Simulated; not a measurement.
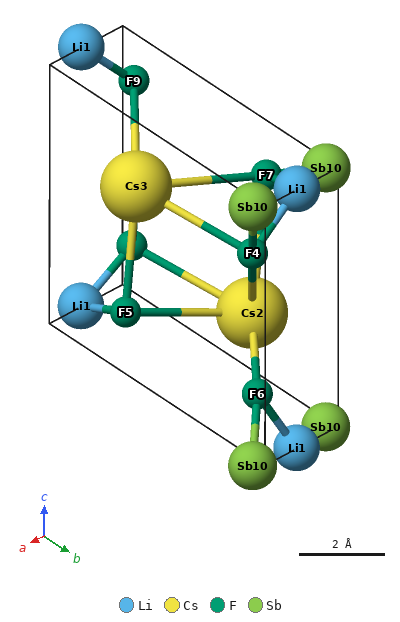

Fig. 1: The structure (ball-and-stick view of the cell of the calculation, set on other vectors, seen slightly off an axis; atoms are numbered from 1 in the order of the input).

# Cs₂LiSbF₆: single-point calculation

- system: Cs₂LiSbF₆ (P1, 10 atoms in the cell)
- method: DFT with r2SCAN, PAW plane waves, no spin polarisation

The structure is a generated one, with these elements put on the sites of a known structure type; it need not be a known phase. Figures and captions count atoms from 1; the log counts them from 0 in places.

Input file
```yaml
crystal:
  lattice:
    - [3.11425549, 5.42218128, 0.04695417]
    - [-3.10666183, 5.41779614, 0.01365772]
    - [0.0270999, 0.02848119, 5.19362083]
  atoms:
    - { symbol: Li, position: [0.020581, 0.996459, 0.506762] }
    - { symbol: Cs, position: [0.310644, 0.380253, 0.262704] }
    - { symbol: Cs, position: [0.690627, 0.650763, 0.728472] }
    - { symbol: F, position: [0.141775, 0.153282, 0.755916] }
    - { symbol: F, position: [0.734108, 0.113858, 0.742918] }
    - { symbol: F, position: [0.123799, 0.706321, 0.740201] }
    - { symbol: F, position: [0.254912, 0.878098, 0.233669] }
    - { symbol: F, position: [0.873691, 0.868667, 0.245219] }
    - { symbol: F, position: [0.872481, 0.235475, 0.223562] }
    - { symbol: Sb, position: [0.053016, 0.974872, 0.012292] }
kpoints:
  mp_grid: { grid: [4, 4, 4], shift: [0.5, 0.0, 0.5] }
magnetization:
  spin_polarized: false
scf:
  occupations: { method: fermi_dirac }
  lower_state_search: "off"
  max_iter: 200
hamiltonian:
  pseudopotentials: { kind: paw }
  xc: r2scan
basis:
  ecutwfc: 500
  fft_grid_basis: typed
output:
  forces: true
  stress: true
  eigenvalues: true
  bader: true
  populations: true
  elf: true
  write_potential: true
  volumetric_format: npy
  dos:
    e_range: [-12, 8]
    de: 0.05
    projected: { site_lists: { Cs: [Cs], F: [F], Li: [Li], Sb: [Sb] } }
  write_density: true
checkpoint:
  read: saved_state
```

Run as:
```bash
dft run input.yaml --threads 1 --pin off --max-ram 2560MiB --backend cpu --events-out ev --progress --plain --runs-dir out
```

Log
```
Engine: dft, aarch64-unknown-linux-gnu
Pseudopotentials: kind: paw
Pseudopotential: Li, paw, valence charge 3, recommended cutoff 500 eV (meta_gga), Li.paw
Pseudopotential: Cs, paw, valence charge 9, recommended cutoff 500 eV (meta_gga), Cs.paw
Pseudopotential: F, paw, valence charge 7, recommended cutoff 500 eV (meta_gga), F.paw
Pseudopotential: Sb, paw, valence charge 15, recommended cutoff 500 eV (meta_gga), Sb.paw
Functional definition: r2SCAN
  parameter k0 = 0.174
  parameter k1 = 0.065
  parameter a1 = 4.9479
  exchange = r2scan_x(k0 = k0, k1 = k1, a1 = a1)
  correlation = r2scan_c
Crystal: 10 atoms, lattice volume = 175.105 Å³
Basis set: ecut = 500 eV, 4461 PW (Γ), exchange–correlation on 192×192×160 points (64 copies of the dense FFT grid, shifted against one another)
Bands: 49, of which v1, the nominal top of the filled ones, is band 39 counted from 1 (38 counted from 0)
Symmetry: 1 space group operations
Space group: P1 (ITA 1), of the structure as read, at distance tolerance 5.6e-5 Å
k-points: 32 of 64 (time reversal used)
Non-local potential: Li, projectors of the file, l = 0: 3, l = 1: 2, l = 2: 1
Non-local potential: Cs, projectors of the file, l = 0: 3, l = 1: 2, l = 2: 2, l = 3: 2
Non-local potential: F, projectors of the file, l = 0: 2, l = 1: 2, l = 2: 1
Non-local potential: Sb, projectors of the file, l = 0: 2, l = 1: 2, l = 2: 2, l = 3: 2
PAW form: soft (Blöchl's): semilocal exchange-correlation on the pseudo side does not see the compensation charge
PAW frozen core: Cs, regenerated for the run's functional (the file was generated under x = pbe(κ = 0.804, μ = 0.2195149727645171), c = pbe(β = 0.06672455060314922))
PAW frozen core: F, regenerated for the run's functional (the file was generated under x = pbe(κ = 0.804, μ = 0.2195149727645171), c = pbe(β = 0.06672455060314922))
PAW frozen core: Sb, regenerated for the run's functional (the file was generated under x = pbe(κ = 0.804, μ = 0.2195149727645171), c = pbe(β = 0.06672455060314922))
PAW one-centre angular grid: Li, 302 points (default); XC on 327 of its mesh's 2665 points in the sphere
PAW one-centre angular grid: Cs, 302 points (default); XC on 160 Gauss nodes
PAW one-centre angular grid: F, 302 points (default); XC on 160 Gauss nodes
PAW one-centre angular grid: Sb, 590 points (default); XC on 160 Gauss nodes
Initial density: read from a saved state, or passed on in memory by an earlier SCF of this step, an earlier step, the calling program or the single point that the run made first
Initial wavefunctions: pseudopotential atomic-orbital guess
Functional: x = r2scan, c = r2scan; τ floored in thin density (d = 2e-4 eV/Å³)
iter 1 solved again at ethr=1.09e-6 eV; its pass at ethr=3.10e-3 eV (dr2=8.49e-4 eV) is discarded
SCF iter   1: F=-22938.141383 eV  HF=-22938.131048 eV  |F-HF|=1.03e-2  |Δ(HF+E_count)|=         —  Δρ=1.27e-3  dr2=5.36e-4  dr2_τ=5.82e-4  ethr=1.09e-6  ⟨swp⟩=2.9  Hψ=11259  notcnv=0
preconditioner: auto → Resta (q_TF=auto, 2.384 Å⁻¹)  ε∞=3.5  [insulator: Δε(μ)=2.225 eV  Ē_g=12.608 eV  σ=0.100 eV  W_gap=1.00  n_scr=44 (ndim 8)  ℏωp=19.8 eV  f_vac=0.108  D(μ)=0.00/eV (n_scr^D=0)  ε∞_Penn≈3.5]
SCF iter   2: F=-22938.141777 eV  HF=-22938.141496 eV  |F-HF|=2.81e-4  |Δ(HF+E_count)|=   1.04e-2  Δρ=6.59e-4  dr2=1.61e-4  dr2_τ=1.86e-4  ethr=6.87e-7  ⟨swp⟩=2.0  Hψ=3071  notcnv=0
SCF iter   3: F=-22938.141830 eV  HF=-22938.141839 eV  |F-HF|=9.49e-6  |Δ(HF+E_count)|=   3.43e-4  Δρ=1.55e-4  dr2=2.93e-5  dr2_τ=3.95e-6  ethr=2.06e-7  ⟨swp⟩=2.0  Hψ=2720  notcnv=0
SCF iter   4: F=-22938.141731 eV  HF=-22938.141730 eV  |F-HF|=9.87e-7  |Δ(HF+E_count)|=   1.10e-4  Δρ=4.12e-5  dr2=2.27e-6  dr2_τ=4.16e-7  ethr=3.75e-8  ⟨swp⟩=2.0  Hψ=2560  notcnv=0
SCF iter   5: F=-22938.141731 eV  HF=-22938.141731 eV  |F-HF|=1.49e-7  |Δ(HF+E_count)|=   1.22e-6  Δρ=1.56e-5  dr2=2.73e-7  dr2_τ=7.12e-8  ethr=2.90e-9  ⟨swp⟩=2.0  Hψ=2400  notcnv=0
SCF iter   6: F=-22938.141731 eV  HF=-22938.141731 eV  |F-HF|=1.07e-8  |Δ(HF+E_count)|=   2.01e-7  Δρ=6.77e-6  dr2=4.82e-8  dr2_τ=6.37e-9  ethr=1.28e-10  ⟨swp⟩=11.0  Hψ=11477  notcnv=0
SCF 1 converged in 6 iterations: F = -22938.141731 eV  dr2 = 4.82e-8
  greatest PAW one-centre occupation: 0.999 electrons in one spin orbital (limit 2), on the Li atom at site 0 (counted from 0), in its partial waves of l = 0
SCF converged after 6 iterations
Free energy (F): -22938.141731 eV
Harris-Foulkes:  -22938.141731 eV  (|F-HF|=1.07e-8)
Internal energy: -22938.141710 eV  (E = F + TS)
E sigma→0 (E₀):  -22938.141721 eV
Entropy (-TS):   -0.000021 eV (-0.002 meV/atom)
Fermi energy:    9.363624 eV
--- Per-component energies (eV) ---
  E_band       = -611.860966
  E_kinetic    = 1796.457070
  E_local      = -7978.518020  (includes V_loc(G=0)·N_el)
  E_nonlocal   = 835.143918
  E_hartree    = 3377.879359
  E_xc         = -948.749452
  E_vxc        = -1104.934755  (∫ρ·V_xc dr)
  E_paw        = -16036.132283  (= ΣΔE_a)
  E_vpaw       = -988.757101  (= ΣTr[D̂ρ^β])
  E_aug_tail   = 0.006198  (compensation charges beyond the density's cutoff)
  E_vtau       = 72.978981  (kinetic-family band-sum trace: ∫τ·v_τ [+ j·A + Jᵃ·Aᵃ] dr)
  E_ewald      = -3984.645946
  E_core_change = 0.417446  (= ΣΔE_core)
  E_smearing   = -0.000021  (= −TS)
  E_closure    = 0.000000  (closes the sum)
  Σ components = -22938.141731   (vs F -22938.141731, Δ=0.00e0)
--- Forces (eV/Å), atoms counted from 1 ---
  atom   1  Li    -0.61172323    -0.75195838     1.06649732
  atom   2  Cs     1.00506483    -0.36068047     0.27167124
  atom   3  Cs    -0.10913647     0.13884121    -0.19775717
  atom   4  F     -0.89625836     3.64034547    -2.96081977
  atom   5  F     -1.63313800    -0.45814684    -0.83084268
  atom   6  F      2.61535037    -2.21643579    -3.02618004
  atom   7  F     12.65046015     8.38896966    16.28854123
  atom   8  F     -0.12052639    -2.88376823     1.74060223
  atom   9  F     -5.61807294     2.55074571     3.82247318
  atom  10  Sb    -7.28206673    -8.04799409   -16.17422969
  max |Σ_I F_I| component: 8.17e-5 eV/Å
--- Stress (GPa, compression-positive) ---
       25.496213       1.291743       7.653515
        1.291751      19.002967       7.187942
        7.653514       7.187933      34.918978
  P = ⅓ Tr σ = 26.4727 GPa (264.727 kbar)
--- Band table (eV; the first three rows and the last of 32) ---
  k-point 0: bands = ["-40.2353", "-25.8778", "-23.8581", "-23.2736", "-23.2130", "-23.1182", "-21.3730", "-19.4499", "-19.0217", "-18.6228", "-17.9197", "-17.0497", "-15.6552", "-15.4993", "-5.0847", "-3.4031", "-3.0188", "-2.6132", "-2.3731", "-2.1962", "-2.0979", "-1.9623", "-1.7060", "-1.3581", "-0.7445", "-0.5969", "-0.1027", "0.1541", "0.7651", "1.0007", "1.2223", "1.3767", "1.5765", "1.6874", "1.9745", "2.3869", "2.7227", "3.1206", "7.5642", "10.5436", "11.2101", "11.3066", "11.7643", "12.1884", "12.4761", "12.6285", "12.9985", "13.8416", "13.9976"]
  k-point 1: bands = ["-40.2350", "-25.8795", "-23.8599", "-23.2754", "-23.2133", "-23.1183", "-21.3672", "-19.4382", "-19.0167", "-18.5983", "-17.9559", "-17.0636", "-15.6581", "-15.4998", "-5.0249", "-3.4745", "-3.0451", "-2.5727", "-2.4373", "-2.2885", "-2.2176", "-1.9626", "-1.5851", "-1.2903", "-0.6902", "-0.5050", "-0.0819", "0.2267", "0.7050", "1.0347", "1.1997", "1.3147", "1.5553", "1.6629", "1.9714", "2.3058", "2.7243", "3.1201", "8.0200", "10.7172", "10.8688", "11.3617", "11.6346", "11.9177", "12.4846", "13.6619", "13.9372", "14.1791", "14.3911"]
  k-point 2: bands = ["-40.2350", "-25.8795", "-23.8599", "-23.2754", "-23.2133", "-23.1183", "-21.3671", "-19.4384", "-19.0177", "-18.5970", "-17.9558", "-17.0640", "-15.6577", "-15.5001", "-5.0219", "-3.4705", "-3.0264", "-2.6220", "-2.4845", "-2.2977", "-2.1118", "-1.9270", "-1.6873", "-1.2799", "-0.6502", "-0.5177", "-0.0451", "0.2142", "0.6926", "1.0086", "1.1953", "1.3240", "1.5617", "1.6582", "1.9704", "2.3254", "2.7175", "3.1189", "8.0275", "10.6887", "10.9223", "11.2723", "11.5651", "11.9372", "12.7165", "13.5191", "13.8560", "14.0495", "14.4360"]
  k-point 31: bands = ["-40.2353", "-25.8779", "-23.8581", "-23.2736", "-23.2130", "-23.1182", "-21.3668", "-19.4563", "-19.0243", "-18.6093", "-17.9246", "-17.0551", "-15.6577", "-15.5215", "-5.0379", "-3.0949", "-2.8469", "-2.4968", "-2.2840", "-2.2072", "-1.9872", "-1.9099", "-1.7911", "-1.5918", "-0.8618", "-0.6002", "-0.0912", "-0.0014", "0.7632", "0.8691", "0.9341", "1.2377", "1.4916", "1.6205", "1.8506", "2.3842", "2.6226", "2.9968", "8.0973", "10.6476", "11.5369", "11.7763", "12.3230", "12.4529", "12.6775", "12.9146", "13.4302", "13.7139", "14.0625"]
--- Löwdin populations: 10 sites ---
  site symbol       q [e]
     0     Li      2.3089
     1     Cs      8.1539
     2     Cs      8.1517
     3      F      7.6576
     4      F      7.6993
     5      F      7.6881
     6      F      7.5913
     7      F      7.6427
     8      F      7.6048
     9     Sb     13.0804
  spilling = 0.005402 (of n_electrons = 78.000000)
--- Bader charges: 10 sites ---
  site symbol  charge [e]  shift [e]
     0     Li      0.9059     0.0009
     1     Cs      0.8848     0.0000
     2     Cs      0.8802     0.0000
     3      F     -0.8742     0.0014
     4      F     -0.8640     0.0003
     5      F     -0.8772     0.0007
     6      F     -0.8421     0.0078
     7      F     -0.8414     0.0016
     8      F     -0.8289     0.0043
     9     Sb      2.4569     0.0151
  estimated error of the sums over rays = 2.7e-4 e
```

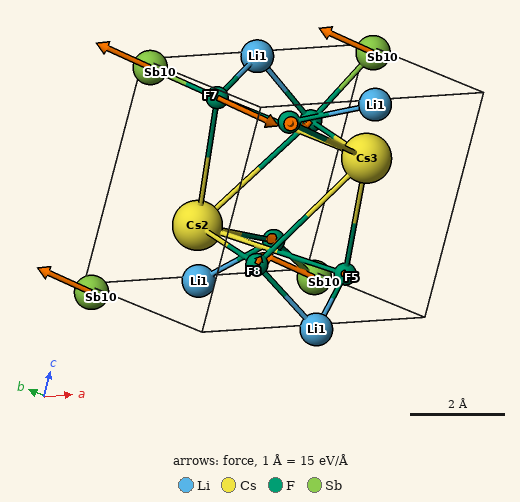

Fig. 2: Forces on the atoms as orange arrows (ball-and-stick view of the cell of the calculation, set on other vectors, seen slightly off an axis; atoms are numbered from 1 in the order of the input); the smallest are left out. The largest act on F7 (22.26 eV/Å); Sb10 (19.48 eV/Å); F9 (7.26 eV/Å). The geometry is not a stationary point of this energy.

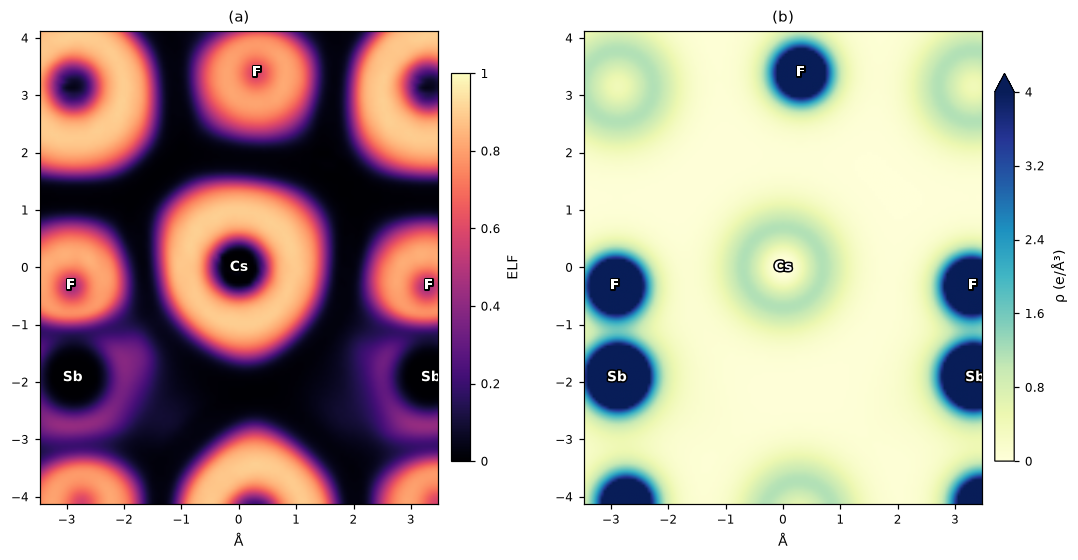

Fig. 3: (a) electron localisation function; (b) valence pseudo-density on the (110) plane of the conventional cell. The section cuts through Cs, F and Sb sites. Sb–F (1.60 Å): ρ at the midpoint is about 1.6 e/Å³; the ELF is about 0.20 at the midpoint. Cs–F (2.95 Å): ρ is about 0.15 e/Å³ halfway, with its minimum of 0.11 e/Å³ about 1.7 Å from Cs; the ELF is about 0.20 at the midpoint and 0.05 at its lowest between the atoms, which marks a largely ionic contact. Away from the nuclei the density in this plane falls to 0.01 e/Å³ at its lowest. The strong features right at Cs lie inside the PAW spheres (semicore, d or f shells) and say nothing about bonding. In a PAW calculation such maps are meaningful between the atoms, not at the nuclei.

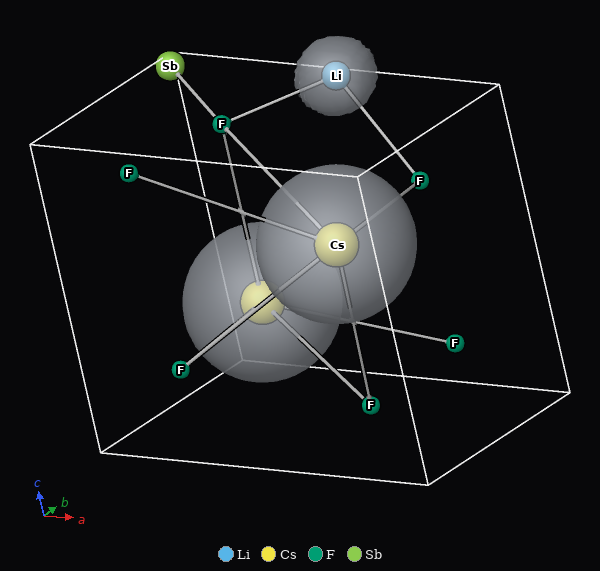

Fig. 4: Isosurface of the valence electron density at 0.4 e/Å³ (grey), seen slightly off an axis. Sticks mark near contacts. The outline is the cell set on symmetry axes. At this value the density breaks into separate islands; it holds about 85 % of the electrons treated as valence (semicore included). It is pinched off along the Li–F (1.89 Å) and Cs–F (2.89 Å) contacts. On the grid the lowest density along these lines, outside the cores, is 1.6 e/Å³ (Sb–F, 1.60 Å), 0.27 e/Å³ (Li–F, 1.89 Å), 0.13 e/Å³ (Cs–F, 2.89 Å) and 1 e/Å³ (Sb–F, 1.80 Å).

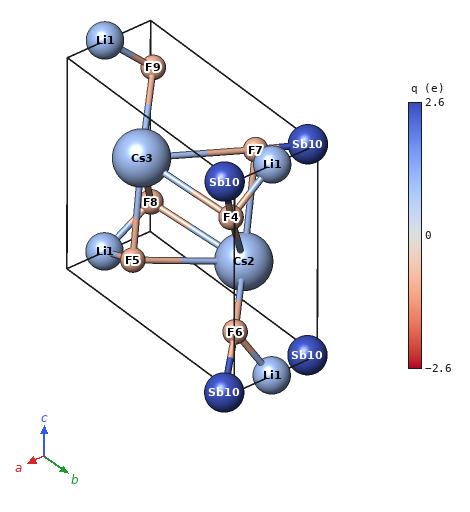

Fig. 5: Bader charges, as the colour of each atom (ball-and-stick view of the cell of the calculation, set on other vectors, seen slightly off an axis; atoms are numbered from 1 in the order of the input). By element: Li +0.91, Cs +0.88, F −0.88 to −0.83 and Sb +2.46 e.

Summary

- outcome: converged
- space group (tolerance 0.01 Å): P1 (1)
- electrons treated: 78
- free energy: −22938.1417 eV
- Fermi energy: 9.364 eV
- pressure: 26.47 GPa
- largest force (length of the vector): 22.265 eV/Å
- hardware: 1 thread of Arm Neoverse V1, 24 GiB of memory available, shared host
- wall time: 2.9 min
- peak memory: 0.85 GiB
